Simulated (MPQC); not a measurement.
# C2H2F (SMILES C=[C]F) at 4 levels

We compute a comparison of 4 runs (UHF/STO-3G, UHF/3-21G, UHF/def2-SVP, UPBE0/def2-SVP) of C2H2F. 

The calculation is run with MPQC 2.3.1.

1 further run of the same task is left out (set aside as unsound or not needed).

## Step 1: The molecule

C2H2F: 5 atoms, total charge 0, spin state doublet. As SMILES, `C=[C]F`. The coordinates come from a PBE0-D4/def2-TZVP relaxation.

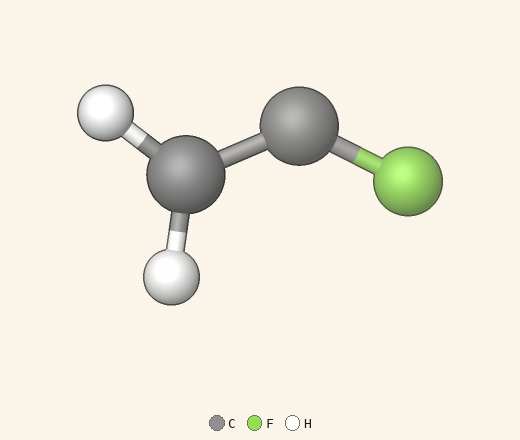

Viewed from a chosen angle; carbon grey, fluorine green, hydrogen white.

## Step 2: Energy and forces at UHF/STO-3G (run 1)

job.in

```
% emacs should use -*- KeyVal -*- mode
molecule<Molecule>: (
  symmetry = c1
  unit = angstrom
  { atoms geometry } = {
    C  [ 0.488200 -0.200400 0.008400 ]
    C  [ -0.592700 0.393700 0.447100 ]
    F  [ -1.725600 0.629500 -0.148900 ]
    H  [ 0.534700 -0.590400 -1.005400 ]
    H  [ 1.345200 -0.306200 0.657500 ]
  }
)
basis<GaussianBasisSet>: (
  name = "STO-3G"
  molecule = $:molecule
  basisdir = "."
  puream = yes
)
mpqc: (
  checkpoint = no
  savestate = no
  restart = no
  do_energy = yes
  do_gradient = yes
  optimize = no
  mole<UHF>: (
    molecule = $:molecule
    basis = $:basis
    total_charge = 0
    multiplicity = 2
    memory = 1000000000
    print_evals = yes
    print_npa = yes
    maxiter = 120
    value_accuracy = 1e-08
    guess_wavefunction<UHF>: (
      molecule = $:molecule
      total_charge = 0
      multiplicity = 2
      memory = 1000000000
      value_accuracy = 1e-3
      basis<GaussianBasisSet>: (
        name = "STO-3G"
        molecule = $:molecule
      )
    )
  )
)
```

The basis set STO-3G is read from a file made from the Basis Set Exchange's data (not shown).

On the command line:

```console
$ mpqc job.in > job.out
```

Log:

```text
MPQC: Massively Parallel Quantum Chemistry
[...]
      USCF::init: total charge = 0
[...]
      iter     1 energy = -173.2825454314 delta = 4.60754e-01
[...]
  <S^2>      = 1.060361
  total scf energy = -173.8965194377
[...]
Value of the MolecularEnergy: -173.8965194377
  Gradient of the MolecularEnergy:
      1   -0.0373753180
      2    0.0218702385
      3    0.0188066979
      4    0.0043908389
      5   -0.0156372476
      6   -0.0378902945
      7    0.0387631389
      8   -0.0082902737
      9    0.0197968977
     10   -0.0047951910
     11    0.0003283153
     12   -0.0043601021
[...]
      symmetry = c1
[...]
      nbasis = 17
[...]
    nalpha = 12
    nbeta = 11
[...]
```

Wall time 0.16 s (1 thread of Arm Neoverse V2, shared host).

## Step 3: Energy and forces at UHF/3-21G (run 2)

job.in: that of step 2 with these lines changed.

```diff
@@ -1,11 +1,11 @@
-% emacs should use -*- KeyVal -*- mode
+% C2H2F
 molecule<Molecule>: (
   symmetry = c1
-  unit = angstrom
+  unit = bohr
   { atoms geometry } = {
-    C  [ 0.488200 -0.200400 0.008400 ]
-    C  [ -0.592700 0.393700 0.447100 ]
-    F  [ -1.725600 0.629500 -0.148900 ]
-    H  [ 0.534700 -0.590400 -1.005400 ]
-    H  [ 1.345200 -0.306200 0.657500 ]
+    C  [ 0.92256429 -0.37870112 0.01587370 ]
+    C  [ -1.12004067 0.74398518 0.84489655 ]
+    F  [ -3.26091140 1.18958260 -0.28138022 ]
+    H  [ 1.01043656 -1.11569430 -1.89993065 ]
+    H  [ 2.54205958 -0.57863414 1.24249493 ]
   }
@@ -13,3 +13,3 @@
 basis<GaussianBasisSet>: (
-  name = "STO-3G"
+  name = "3-21G"
   molecule = $:molecule
```

The basis set 3-21G is read from a file made from the Basis Set Exchange's data (not shown).

On the command line:

```console
$ mpqc job.in > job.out
```

Log:

```text
MPQC: Massively Parallel Quantum Chemistry
[...]
      USCF::init: total charge = 0
[...]
      iter     1 energy = -173.2825453181 delta = 4.60754e-01
[...]
  <S^2>      = 0.959711
  total scf energy = -175.2766398403
[...]
Value of the MolecularEnergy: -175.2766398403
  Gradient of the MolecularEnergy:
      1   -0.0153906548
      2    0.0089328077
      3    0.0075563032
      4   -0.0240918842
      5    0.0015120266
      6   -0.0222537951
      7    0.0346369847
      8   -0.0074337897
      9    0.0176204766
     10   -0.0015648529
     11   -0.0026183967
     12   -0.0088698646
[...]
      symmetry = c1
[...]
      nbasis = 31
[...]
    nalpha = 12
    nbeta = 11
[...]
```

It took 0.6 s on 1 thread of Arm Neoverse V2, shared host.

Run 3 isn't shown in full; the table further down has it.

## Step 4: Energy and gradient at UPBE0/def2-SVP (run 4)

input.in

```
molecule<Molecule>: (
    symmetry = c1
    unit = angstrom
    { atoms geometry } = {
        C  [ 0.488200 -0.200400 0.008400 ]
        C  [ -0.592700 0.393700 0.447100 ]
        F  [ -1.725600 0.629500 -0.148900 ]
        H  [ 0.534700 -0.590400 -1.005400 ]
        H  [ 1.345200 -0.306200 0.657500 ]
    }
)
basis<GaussianBasisSet>: (
    name = "def2-SVP"
    molecule = $:molecule
    basisdir = "."
    puream = yes
)
mpqc: (
    checkpoint = no
    savestate = no
    restart = no
    do_energy = yes
    do_gradient = yes
    optimize = no
    mole<UKS>: (
        molecule = $:molecule
        basis = $:basis
        total_charge = 0
        multiplicity = 2
        memory = 1000000000
        print_evals = yes
        print_npa = yes
        maxiter = 120
        value_accuracy = 1e-08
        functional<SumDenFunctional>: (
            a0 = 0.25
            coefs = [ 0.75 1 ]
            funcs: [ <PBEXFunctional>: () <PBECFunctional>: () ]
        )
        integrator<RadialAngularIntegrator>: ( grid = xfine )
        guess_wavefunction<UHF>: (
            molecule = $:molecule
            total_charge = 0
            multiplicity = 2
            memory = 1000000000
            value_accuracy = 1e-3
            basis<GaussianBasisSet>: (
                name = "MINI (Huzinaga)"
                molecule = $:molecule
            )
        )
    )
)
```

The basis set def2-SVP is read from a file made from the Basis Set Exchange's data (not shown).

On the command line:

```console
$ mpqc input.in > input.out
```

Log:

```text
MPQC: Massively Parallel Quantum Chemistry
[...]
      USCF::init: total charge = 0
[...]
      iter     1 energy = -174.6184619254 delta = 4.59233e-01
[...]
  Integrated electron density error = -0.000161571409
  iter     1 energy = -176.5148963831 delta = 1.25811e-01
  Integrated electron density error = -0.000429967170
  iter     2 energy = -176.7835959211 delta = 2.90598e-02
[...]
  Integrated electron density error = -0.000000329151
  iter    22 energy = -176.8140783729 delta = 8.16939e-08
  Integrated electron density error = -0.000000329150
  iter    23 energy = -176.8140783730 delta = 2.55064e-08
  Integrated electron density error = -0.000000329150
  iter    24 energy = -176.8140783730 delta = 1.06525e-08
[...]
  <S^2>      = 0.764023
  total scf energy = -176.8140783730
[...]
  Integrated electron density error = -0.000000329879
  Total Gradient:
[...]
Value of the MolecularEnergy: -176.8140783730
  Gradient of the MolecularEnergy:
      1   -0.0032457611
      2    0.0016562647
      3    0.0009794194
      4    0.0116498455
      5   -0.0052004844
      6   -0.0014737783
      7   -0.0018320368
      8    0.0001549428
      9   -0.0015617996
     10   -0.0003824507
     11    0.0024374904
     12    0.0062288940
[...]
        symmetry = c1
[...]
        nbasis = 52
[...]
      nalpha = 12
      nbeta = 11
[...]
```

Run time: 36 s. Hardware: 1 thread of Arm Neoverse V2, shared host; peak memory 0.2 GiB.

## Step 5: Overview of the runs

```csv
run,level,starting guess,integration grid,energy (Eh),⟨S²⟩,largest force (eV/Å),wall time
1,UHF/STO-3G,STO-3G,–,-173.896519,1.060,2.428,0.16 s
2,UHF/3-21G,STO-3G,–,-175.276640,0.960,2.035,0.6 s
3,UHF/def2-SVP,STO-3G,–,-176.101261,0.939,1.236,3.9 s
4,UPBE0/def2-SVP,MINI (Huzinaga),xfine,-176.814078,0.764,0.660,36 s
```

## Step 6: Summary of results

```
                       quantity          value
            run 4: total energy  -176.81408 Eh
                    run 4: ⟨S²⟩          0.764
run 4: largest force on an atom     0.660 eV/Å
```

In words: In run 1 the basis is minimal, so the values are rough. Spin contamination of the reference: run 1 ⟨S²⟩ = 1.06, run 2 ⟨S²⟩ = 0.96, run 3 ⟨S²⟩ = 0.94. All runs together took 41 s, the longest 36 s.
